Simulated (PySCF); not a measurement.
# Geometry relaxation of C$_{4}$H$_{9}$InO (part 2 of 2)

C$_{4}$H$_{9}$InO (In(CO)Me3); PBE0-D3(BJ)/def2-SVP geometry optimisation, gas phase (PySCF 2.14.0). It belongs to a series of runs on one base structure; here: donor: NH3 to CO.

Geometry of the input (Å):
```
In 0.2157  -0.0673  -0.2129
C  -0.3067  -0.0377  2.1359
O  -1.3459  -0.0505  2.6382
C  2.3980  0.0132  -0.8266
H  2.3833  -0.0123  -1.9340
H  2.7793  -0.8701  -0.4359
H  2.8321  0.8827  -0.4241
C  -0.9275  1.9617  -0.1166
H  -1.0308  2.4184  -1.0311
H  -0.4753  2.6333  0.5974
H  -2.0158  1.7744  0.2848
C  -0.9466  -1.9312  -0.1427
H  -2.0633  -1.7621  0.1789
H  -0.4986  -2.6412  0.4983
H  -1.0307  -2.3874  -1.1655
```

**Trajectory as extended XYZ, continued**
```
15
Properties=species:S:1:pos:R:3:forces:R:3 step=9 energy=-11502.64920
In    0.0265    0.0058   -0.3898    0.0561  -0.0003   0.1181
C    -0.0314   -0.0735    2.4213   -0.0325   0.0219  -0.0882
O    -0.3668   -0.0962    3.4954    0.0278  -0.0047  -0.0008
C     2.1914   -0.0030   -0.6442   -0.1800  -0.0778   0.0145
H     2.4319    0.0116   -1.7181    0.0537   0.0290  -0.0070
H     2.6226   -0.9172   -0.2100    0.0501   0.0379   0.0022
H     2.6388    0.8815   -0.1698    0.0631  -0.0023  -0.0149
C    -1.0354    1.9076   -0.3179   -0.0471  -0.0255   0.0104
H    -1.1112    2.3424   -1.3279    0.0213  -0.0004   0.0354
H    -0.4958    2.6229    0.3216    0.0046   0.0247  -0.0369
H    -2.0554    1.7836    0.0756   -0.0029   0.0052  -0.0101
C    -1.0687   -1.8780   -0.3692   -0.0192  -0.0276  -0.0176
H    -2.0893   -1.7535    0.0220    0.0004   0.0078   0.0189
H    -0.5403   -2.6246    0.2445   -0.0143   0.0069  -0.0185
H    -1.1496   -2.2853   -1.3895    0.0191   0.0051  -0.0055
15
Properties=species:S:1:pos:R:3:forces:R:3 step=10 energy=-11502.65521
In    0.0361    0.0065   -0.3666   -0.0063  -0.0259   0.0532
C    -0.0255   -0.0474    2.3667   -0.0307   0.0093  -0.0334
O    -0.3619   -0.0626    3.4405    0.0257  -0.0019   0.0051
C     2.1947   -0.0148   -0.6326    0.0533   0.0077   0.0040
H     2.4473    0.0016   -1.7047   -0.0180  -0.0016  -0.0011
H     2.6395   -0.9232   -0.1990   -0.0146  -0.0071  -0.0029
H     2.6659    0.8636   -0.1663   -0.0180   0.0054  -0.0017
C    -1.0504    1.8973   -0.3040    0.0462   0.0001   0.0193
H    -1.1280    2.3291   -1.3138   -0.0110  -0.0156  -0.0201
H    -0.5171    2.6271    0.3247   -0.0129   0.0058   0.0003
H    -2.0679    1.7628    0.0910   -0.0145   0.0085  -0.0045
C    -1.0722   -1.8745   -0.3662    0.0218   0.0218   0.0003
H    -2.0905   -1.7414    0.0280   -0.0089  -0.0082  -0.0133
H    -0.5537   -2.6339    0.2389    0.0039  -0.0042  -0.0021
H    -1.1491   -2.2665   -1.3925   -0.0160   0.0059  -0.0031
15
Properties=species:S:1:pos:R:3:forces:R:3 step=11 energy=-11502.65752
In    0.0241    0.0049   -0.3653    0.0056  -0.0262   0.0363
C     0.0078   -0.0402    2.3468   -0.0336   0.0044  -0.0061
O    -0.2531   -0.0536    3.4414    0.0232  -0.0020   0.0091
C     2.1869   -0.0172   -0.6064    0.0640   0.0137  -0.0015
H     2.4566   -0.0013   -1.6745   -0.0272  -0.0053  -0.0017
H     2.6266   -0.9246   -0.1657   -0.0178  -0.0103  -0.0051
H     2.6535    0.8612   -0.1349   -0.0257   0.0055  -0.0007
C    -1.0620    1.8954   -0.3148    0.0433   0.0118   0.0195
H    -1.1451    2.3189   -1.3276   -0.0111  -0.0161  -0.0246
H    -0.5266    2.6312    0.3049   -0.0139   0.0050   0.0006
H    -2.0778    1.7638    0.0859   -0.0113   0.0078  -0.0055
C    -1.0861   -1.8744   -0.3779    0.0239   0.0183  -0.0012
H    -2.1027   -1.7432    0.0215   -0.0072  -0.0069  -0.0131
H    -0.5664   -2.6401    0.2181    0.0026  -0.0059  -0.0024
H    -1.1684   -2.2569   -1.4074   -0.0146   0.0062  -0.0035
15
Properties=species:S:1:pos:R:3:forces:R:3 step=12 energy=-11502.66097
In   -0.0058   -0.0014   -0.3626    0.0003   0.0051   0.0277
C     0.0808   -0.0347    2.3321   -0.0364  -0.0040   0.0231
O     0.0053   -0.0462    3.4548    0.0210   0.0011  -0.0046
C     2.1640   -0.0180   -0.5467    0.0417   0.0018  -0.0084
H     2.4635   -0.0027   -1.6067   -0.0211  -0.0049  -0.0024
H     2.5917   -0.9245   -0.0922   -0.0014  -0.0019  -0.0066
H     2.6113    0.8637   -0.0630   -0.0121  -0.0004  -0.0011
C    -1.0811    1.8951   -0.3442    0.0068   0.0131   0.0053
H    -1.1726    2.2925   -1.3672   -0.0011  -0.0113  -0.0114
H    -0.5406    2.6448    0.2538   -0.0066   0.0030  -0.0038
H    -2.0956    1.7779    0.0652    0.0029   0.0019  -0.0032
C    -1.1172   -1.8766   -0.4063    0.0090  -0.0059  -0.0080
H    -2.1314   -1.7537    0.0021    0.0035   0.0001   0.0005
H    -0.5937   -2.6563    0.1679   -0.0061  -0.0044  -0.0039
H    -1.2113   -2.2361   -1.4431   -0.0003   0.0066  -0.0033
15
Properties=species:S:1:pos:R:3:forces:R:3 step=13 energy=-11502.66187
In   -0.0275   -0.0052   -0.3529    0.0181   0.0158   0.0200
C     0.1334   -0.0311    2.3311   -0.0376  -0.0097   0.0111
O     0.1969   -0.0418    3.4543    0.0146   0.0035   0.0142
C     2.1481   -0.0195   -0.5028    0.0021  -0.0048  -0.0073
H     2.4610   -0.0043   -1.5586   -0.0117  -0.0021  -0.0052
H     2.5705   -0.9252   -0.0417    0.0054   0.0033  -0.0060
H     2.5832    0.8649   -0.0130    0.0016  -0.0033  -0.0028
C    -1.0952    1.8946   -0.3638   -0.0136   0.0149  -0.0136
H    -1.1918    2.2654   -1.3967    0.0045  -0.0043   0.0016
H    -0.5525    2.6586    0.2135    0.0011   0.0000  -0.0050
H    -2.1090    1.7894    0.0508    0.0080  -0.0035   0.0017
C    -1.1399   -1.8770   -0.4254    0.0022  -0.0183  -0.0103
H    -2.1521   -1.7608   -0.0101    0.0055   0.0039   0.0079
H    -0.6157   -2.6704    0.1287   -0.0066  -0.0018  -0.0034
H    -1.2421   -2.2136   -1.4693    0.0065   0.0062  -0.0028
15
Properties=species:S:1:pos:R:3:forces:R:3 step=14 energy=-11502.66288
In   -0.0239   -0.0058   -0.3446    0.0199   0.0171   0.0179
C     0.1200   -0.0318    2.3441   -0.0305  -0.0098   0.0107
O     0.1698   -0.0421    3.4681    0.0120   0.0038   0.0065
C     2.1505   -0.0197   -0.5073   -0.0040  -0.0024  -0.0043
H     2.4516   -0.0038   -1.5667   -0.0063  -0.0016  -0.0030
H     2.5786   -0.9251   -0.0511    0.0038   0.0027  -0.0046
H     2.5890    0.8653   -0.0220    0.0041  -0.0035  -0.0028
C    -1.0908    1.8947   -0.3623   -0.0158   0.0069  -0.0192
H    -1.1836    2.2586   -1.3980    0.0024  -0.0005   0.0042
H    -0.5508    2.6627    0.2120    0.0046  -0.0020  -0.0027
H    -2.1062    1.7914    0.0489    0.0069  -0.0024   0.0031
C    -1.1364   -1.8771   -0.4240   -0.0025  -0.0133  -0.0077
H    -2.1496   -1.7613   -0.0110    0.0041   0.0014   0.0057
H    -0.6153   -2.6741    0.1279   -0.0026  -0.0003  -0.0025
H    -1.2356   -2.2081   -1.4700    0.0038   0.0039  -0.0015
15
Properties=species:S:1:pos:R:3:forces:R:3 step=15 energy=-11502.66394
In   -0.0183   -0.0044   -0.3274    0.0129   0.0051   0.0060
C     0.0963   -0.0333    2.3702   -0.0155  -0.0079   0.0013
O     0.1338   -0.0447    3.4947    0.0060   0.0031  -0.0004
C     2.1538   -0.0216   -0.5118   -0.0111   0.0037   0.0022
H     2.4330   -0.0052   -1.5773    0.0033  -0.0004  -0.0010
H     2.5901   -0.9274   -0.0649    0.0004  -0.0005  -0.0005
H     2.6010    0.8634   -0.0349    0.0081  -0.0019  -0.0016
C    -1.0852    1.8959   -0.3623   -0.0096  -0.0020  -0.0210
H    -1.1726    2.2455   -1.4035   -0.0012   0.0042   0.0066
H    -0.5483    2.6716    0.2044    0.0057  -0.0026   0.0008
H    -2.1025    1.7964    0.0446    0.0024  -0.0003   0.0060
C    -1.1305   -1.8758   -0.4231   -0.0034   0.0002   0.0004
H    -2.1451   -1.7629   -0.0131   -0.0003  -0.0020   0.0025
H    -0.6133   -2.6798    0.1219    0.0034   0.0014  -0.0012
H    -1.2250   -2.1938   -1.4736   -0.0009  -0.0003  -0.0001
15
Properties=species:S:1:pos:R:3:forces:R:3 step=16 energy=-11502.66408
In   -0.0182   -0.0028   -0.3257    0.0088   0.0029   0.0007
C     0.0920   -0.0343    2.3733   -0.0116  -0.0059  -0.0010
O     0.1330   -0.0472    3.4977    0.0041   0.0023  -0.0006
C     2.1538   -0.0226   -0.5110   -0.0080   0.0043   0.0029
H     2.4312   -0.0068   -1.5770    0.0027  -0.0004  -0.0003
H     2.5893   -0.9293   -0.0651   -0.0003  -0.0011   0.0001
H     2.6040    0.8613   -0.0351    0.0056  -0.0013  -0.0010
C    -1.0855    1.8972   -0.3637   -0.0033  -0.0022  -0.0130
H    -1.1738    2.2458   -1.4051   -0.0019   0.0025   0.0042
H    -0.5476    2.6731    0.2015    0.0034  -0.0011   0.0006
H    -2.1022    1.7983    0.0448    0.0015   0.0002   0.0047
C    -1.1295   -1.8748   -0.4235   -0.0024   0.0013   0.0025
H    -2.1439   -1.7636   -0.0124    0.0004  -0.0020   0.0013
H    -0.6110   -2.6793    0.1197    0.0027   0.0010  -0.0014
H    -1.2243   -2.1910   -1.4745   -0.0018  -0.0004   0.0003
```

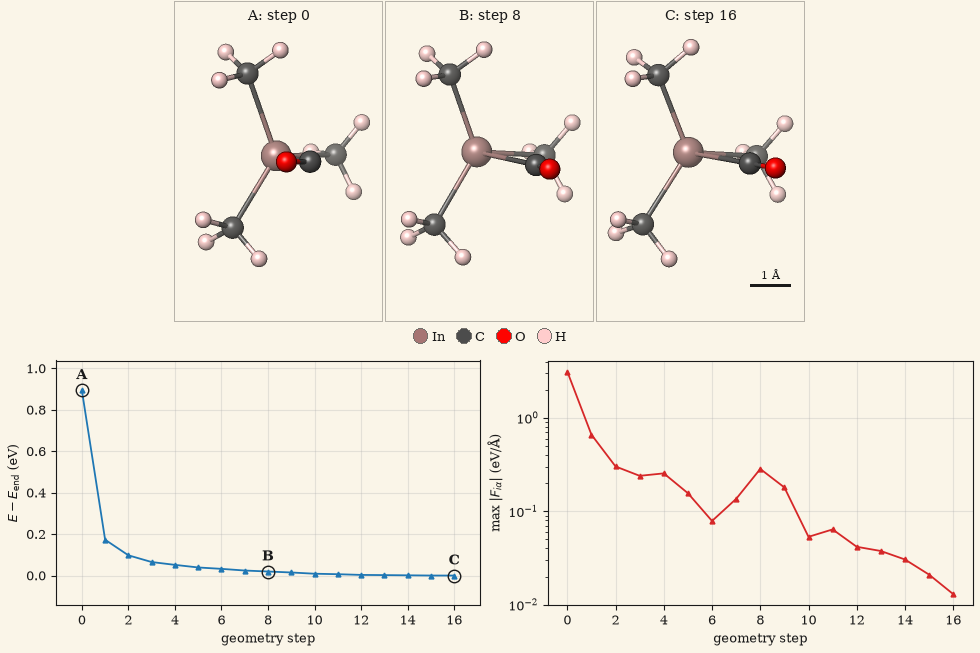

*Frames of the relaxation (ball-and-stick view, seen at a tilt) above the curves, on which the letters mark them (steps are counted from 0).*

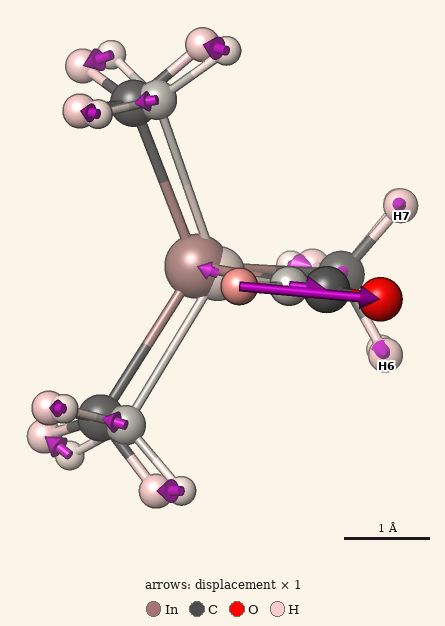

*Start (faint) and end (solid) with the displacements as pink arrows, at true length (ball-and-stick view, seen at a tilt). The two geometries are laid on each other by the best rigid fit.*

O3 moves most after the best rigid fit: 1.69 Å. By element the largest moves are O 1.69 Å, H 0.47 Å, C 0.45 Å, In 0.27 Å. Among the contacts that change: In1–C2 2.406 → 2.701 Å, In1–C8 2.331 → 2.180 Å, In1–C4 2.268 → 2.180 Å, C8–H9 1.027 → 1.102 Å. Among the angles that change: In1–C2–O3 128.3° → 179.7°, C2–In1–C4 118.2° → 92.5°, C2–In1–C8 80.9° → 92.7°. The energy falls by 0.895 eV in 16 geometry steps. The largest force component goes from 3.1 to 0.013 eV/Å. (Atoms are counted from 1 in the order of the input.)

Time and hardware: the PBE0-D3(BJ)/def2-SVP geometry optimisation behind this (15 atoms in its input) took 4.1 min of wall time on one thread of AMD EPYC 7R43, with a peak memory of 0.6 GiB. The host was shared with other jobs, which can slow a run.
